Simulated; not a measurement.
# Quasiparticle gap of P (honeycomb bilayer), part 2 of 2

How far does one-shot GW move the PBE gap of P (honeycomb bilayer)?

PBE, then G0W0 on it, plane waves, PAW. Known limits of the many-body steps: not at the basis limit; coarse mesh for a sheet.

So far. Step 3 (The PBE band structure): The gap is indirect, with the least direct gap 0.52 eV higher.

## Step 4: G0W0 on the 6×6×1 mesh

G0W0 replaces the xc potential by the self-energy, built once from these orbitals. Only a window of levels is corrected, while the sums run over the empty bands that the input names. This step takes PAW set soft_1 files.

This step: G0W0 on PBE, plane waves, PAW; PAW set soft_1.

Contents of input.yaml:

```yaml
crystal:
  lattice:
    - [3.2570351204, 0.0, 0.0]
    - [-1.6285175602, 2.8206751553, 0.0]
    - [0.0, 0.0, 34.9]
  atoms:
    - { symbol: P, position: [0.3333333333, 0.6666666667, 0.4520772583] }
    - { symbol: P, position: [0.6666666667, 0.3333333333, 0.4164669855] }
    - { symbol: P, position: [0.6666666667, 0.3333333333, 0.5835330145] }
    - { symbol: P, position: [0.0, 0.0, 0.5479227417] }
  periodic: [true, true, false]
kpoints:
  mp_grid: { grid: [6, 6, 1] }
hamiltonian:
  xc: pbe
  pseudopotentials: { kind: paw, paw: { folder: soft_1 } }
scf:
  occupations: { method: fixed }
  convergence: { dr2_threshold: 1.0e-10 }
gw:
  n_empty_bands: 520
  ecut_chi: 80.0
  qp_bands: [v2, c2]
  qp_kpoints: band_edges
  screening: { model: contour_deformation }
```

Launch:

```console
$ dft run input.yaml --threads 3 --pin off --max-ram 92160MiB --backend cuda --events-out ev --progress --plain --runs-dir out --devices 1 --max-vram 13GiB
```

Numbers of over 12 decimals in the logs are rounded to 6 here.

Log:

```text
GPUs: using 1 of 1 available (devices: 1).
[...]
GPU FFT provider: cuFFT
GPU libraries: cuBLAS 13.8.2, cuFFT 12.4.0, cuSOLVER 12.3.4
Crystal: 4 atoms, lattice volume = 320.628 Å³
Basis set: ecut = 420 eV, 6381 PW (Γ)
Bands: 14, of which v1, the nominal top of the filled ones, is band 10 counted from 1 (9 counted from 0)
Symmetry: 12 space group operations
[...]
k-points: 7 of 36
[...]
GPU buffer pool allocated for 138240 grid points (all kernels)
[...]
SCF iter   1: F=—  HF=-3022.734669 eV  |F-HF|=—  |Δ(HF+E_count)|=         —  Δρ=1.91e-2  dr2=8.78e-1  ethr=3.10e-3  ⟨swp⟩=7.7  Hψ=771  notcnv=0  defer=10
[...]
SCF iter  12: F=-3022.528882 eV  HF=-3022.528882 eV  |F-HF|=5.73e-11  |Δ(HF+E_count)|=  2.73e-12  Δρ=1.13e-7  dr2=9.72e-11  ethr=1.00e-12  ⟨swp⟩=13.3  Hψ=866  notcnv=0
SCF 1 converged in 12 iterations: F = -3022.528882 eV  dr2 = 9.72e-11
[...]
NSCF: frozen V_eff on 7 k-points
the band table was solved once the SCF had ended and its energy, with any forces and stress, was formed, with the checks that follow a solve (939 applications of the Hamiltonian). They found nothing against the state; the energy, forces and stress were not computed again (output.eigenvalues in the input reference)
[...]
G₀W₀ screening: q 1/7
[... further progress lines ...]
SCF converged after 12 iterations
Free energy (F): -3022.528882 eV
[...]
Internal energy: -3022.528882 eV  (E = F + TS)
E sigma→0 (E₀):  -3022.528882 eV
Fermi energy:    -5.646482 eV
[...]
--- Band table (eV; the first three rows and the last of 7) ---
  k-point 0: bands = [... 6 lower, -6.2426, -6.2389, -6.2389, -5.7799, -2.2558, -2.2558, -2.2482, -2.1654]
  k-point 1: bands = [... 6 lower, -7.0636, -7.0291, -6.9921, -5.6465, -3.2162, -3.1646, -1.3053, -1.1679]
  k-point 2: bands = [... 6 lower, -8.0828, -8.0400, -6.7847, -6.1886, -4.4142, -3.9724, -2.4184, -1.6336]
  k-point 6: bands = [... 6 lower, -8.0246, -7.9959, -7.9959, -7.8347, -4.0508, -4.0508, -1.3349, -0.6537]
--- G₀W₀: contour deformation, 7 samples at zero and on the imaginary axis and 2 off it, 36 q-points, 520 empty bands' worth ---
  eigenvalues of the whole cell's RPA ε∞ on this k-mesh (on a slab, of 1 + 4πα/V) = 1.2108, 4.2484, 4.2484; static W/v taken at q = 0 is 0.419112
  bands read: the sum over 530 bands ends inside a degenerate multiplet in 2 slots, whose members it reads at an even weight; the widest, k=0: bands 530 to 531 (counted from 1) at 1/2 each
  gw.qp_kpoints: band_edges: 6 of 7 stored k-points solved, in 1 pass; an edge of the gap read off the rows below is read off those points alone
    valence top: of the k-points left out ik 5 came nearest to being solved in a further pass, in band 10 (counted from 1, as in the quasiparticle table): it holds the edge there only if its correction is more favourable than any solved in that band by at least 1.096 eV; those differ by 0.088 eV
    conduction bottom: of the k-points left out ik 5 came nearest to being solved in a further pass, in band 11 (counted from 1, as in the quasiparticle table): it holds the edge there only if its correction is more favourable than any solved in that band by at least 0.868 eV; those differ by 0.213 eV
    ik  band        ε_KS         Σx   Σc(E_QP)       V_xc       Z   E_QP_lin       E_QP  E_QP is
     0     9     -6.2389   -16.7507     1.2296   -15.1373  0.7440    -6.6255    -6.6228  root
     0    10     -5.7799   -14.5013     1.4279   -12.4878  0.7317    -6.3738    -6.3653  root
     0    11     -2.2558    -8.7902    -4.4155   -13.8381  0.7246    -1.6145    -1.6235  root
     0    12     -2.2558    -8.7902    -4.4155   -13.8381  0.7246    -1.6145    -1.6235  root
     1     9     -6.9921   -14.2907     1.9419   -11.7080  0.7091    -7.6510    -7.6329  root
     1    10     -5.6465   -14.8854     1.3500   -12.9782  0.7327    -6.2105    -6.2036  root
     1    11     -3.2162    -8.5887    -4.0473   -13.1983  0.7412    -2.6462    -2.6539  root
     1    12     -3.1646    -8.8621    -4.0739   -13.5072  0.7389    -2.5854    -2.5934  root
     2     9     -6.7847   -15.3871     1.7722   -13.0465  0.7122    -7.3618    -7.3530  root
     2    10     -6.1886   -15.5886     1.3880   -13.7033  0.7261    -6.6921    -6.6858  root
     2    11     -4.4142    -8.1917    -3.6103   -12.2522  0.7549    -3.9602    -3.9639  root
     2    12     -3.9724    -8.3019    -3.6833   -12.4447  0.7504    -3.5083    -3.5128  root
     3     9     -7.8961   -15.2951     2.1142   -12.6252  0.6949    -8.4599    -8.4518  root
     3    10     -7.2549   -15.3541     1.6838   -13.1630  0.7108    -7.7677    -7.7621  root
     3    11     -4.2535    -8.0308    -3.8094   -12.3232  0.7556    -3.7659    -3.7705  root
     3    12     -4.0578    -7.8414    -3.9018   -12.2374  0.7545    -3.5584    -3.5636  root
     4     9     -6.6263   -14.9163     1.7451   -12.5724  0.7152    -7.2365    -7.2251  root
     4    10     -5.7560   -15.6179     1.3674   -13.7307  0.7303    -6.2817    -6.2759  root
     4    11     -2.8440    -8.3534    -3.8731   -12.6954  0.7396    -2.3717    -2.3752  root
     4    12     -2.3449    -8.1712    -4.0503   -12.7136  0.7318    -1.8480    -1.8529  root
     6     9     -7.9959   -16.1318     2.2623   -13.3413  0.6981    -8.5308    -8.5241  root
     6    10     -7.8347   -16.2962     2.2233   -13.5418  0.6947    -8.3726    -8.3657  root
     6    11     -4.0508    -7.3331    -3.5753   -11.3273  0.7488    -3.6285    -3.6319  root
     6    12     -4.0508    -7.3331    -3.5753   -11.3273  0.7488    -3.6285    -3.6319  root
```

Run time: 22 s. Hardware: 1 × NVIDIA H100 80GB HBM3 (shared by 6 runs) with 3 threads of AMD EPYC 7R13 (Zen 3), shared host; peak memory 1.8 GiB; 27 s of CPU time.

Numbers from this step:

- bands summed: 530
- plane waves in the screening matrix: 549
- q-points in the mesh: 36
- G0W0 gap on the mesh: 2.240 eV
- k of the valence top: 0, 0.1667, 0
- k of the conduction bottom: 0, 0.3333, 0
- starting gap on the mesh: 1.232 eV
- Z at the valence top: 0.7327
- Z at the conduction bottom: 0.7549
- least direct G0W0 gap on the computed points: 2.722 eV

The gap on the mesh goes from 1.23 eV to 2.24 eV, a correction of +1.01 eV. Between the two edge states, bare exchange in place of the xc potential would open the gap by 5.97 eV, and correlation takes back 4.96 eV. The start differs from the 1.18 eV found before because this mesh misses an edge.

Limits: finite bands, cutoff and mesh; coarse mesh for a sheet. v1 is the top filled band, c1 the lowest empty one. The levels before and after the correction (eV, zero at the valence-band top of each column):

```
           conduction bottom  valence top
Kohn-Sham               1.23         0.00
     G0W0               2.24         0.00
```

```
                    level  occupation  energy (eV)
Kohn-Sham  (0 0.167 0) v2           2       -1.346
Kohn-Sham  (0 0.167 0) v1           2        0.000
Kohn-Sham  (0 0.167 0) c1           0        2.430
Kohn-Sham  (0 0.167 0) c2           0        2.482
Kohn-Sham  (0 0.333 0) v2           2       -1.138
Kohn-Sham  (0 0.333 0) v1           2       -0.542
Kohn-Sham  (0 0.333 0) c1           0        1.232
Kohn-Sham  (0 0.333 0) c2           0        1.674
     G0W0  (0 0.167 0) v2           2       -1.429
     G0W0  (0 0.167 0) v1           2        0.000
     G0W0  (0 0.167 0) c1           0        3.550
     G0W0  (0 0.167 0) c2           0        3.610
     G0W0  (0 0.333 0) v2           2       -1.149
     G0W0  (0 0.333 0) v1           2       -0.482
     G0W0  (0 0.333 0) c1           0        2.240
     G0W0  (0 0.333 0) c2           0        2.691
```

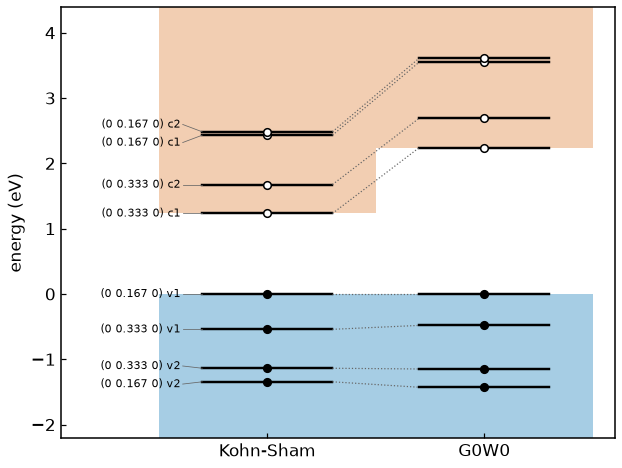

Levels before and after the correction. Shaded: valence and conduction bands. Filled marks are occupied levels, open marks empty ones.

The parts of the quasiparticle energy at the two band edges (eV; QP = start + Σx + Σc − Vxc):

| run | edge | start | Σx | Σc | Vxc | Z | QP |
| --- | --- | --- | --- | --- | --- | --- | --- |
| G0W0 | valence top | -5.65 | -14.89 | 1.35 | -12.98 | 0.73 | -6.20 |
| G0W0 | conduction bottom | -4.41 | -8.19 | -3.61 | -12.25 | 0.75 | -3.96 |

The mesh misses an edge: the PBE gap is 1.23 eV on it and 1.18 eV over path and its own mesh together. Taking the shift of +1.01 eV as rigid gives 2.19 eV for the zone.

## Step 5: Summary of results

* PBE gap: 1.18 eV, indirect
* G0W0 gap on the mesh: 2.24 eV, from k = (0.000, 0.167, 0.000) to k = (0.000, 0.333, 0.000)
* G0W0 gap over the zone (rigid shift): 2.19 eV
* GW settings: 6×6×1 mesh, 520 empty bands, screening to 80 eV, PAW set soft_1 files
* known limits: not at the basis limit; coarse mesh for a sheet

In words: The correction moves the gap on the mesh from 1.23 eV to 2.24 eV (+1.01 eV): the valence edge shifts by −0.56 eV and the conduction edge by +0.45 eV on the run's own scale; in a sheet such absolute shifts are far from their band limit. Z is 0.73 and 0.75 at the edges, as usual for well-defined quasiparticles. The GW step took 22 s, about 4.1 times the 5.4 s of the PBE step. The run is at finite bands, cutoff and mesh; with a second rung (222 bands and 44 eV gave 2.16 eV, 530 bands and 80 eV 2.24 eV), a line in one over the bands estimates the limit at 2.30 eV on this mesh. The mesh in the plane is coarse for a sheet; gap and any exciton binding can still move on denser ones.

[Paths, hosts, dates, memory and timing lines, banners, echoed tables and standing remarks are left out of the program output.]

[Logs are printed without paths, hosts, clocks, repeated set-up lines and the standing remarks that a program may print on its own settings, such as how far it seeks lower states.]

[Runs of the session that timed out or met a known fault of the program may be left out.]

[Cells called generated may have been cut or substituted from an entry of the Crystallography Open Database or the Materials Project.]

[Hosts, paths, dates, database ids (printed as entryN), source tags and the programs' standing remarks are cut or masked in the printed files.]
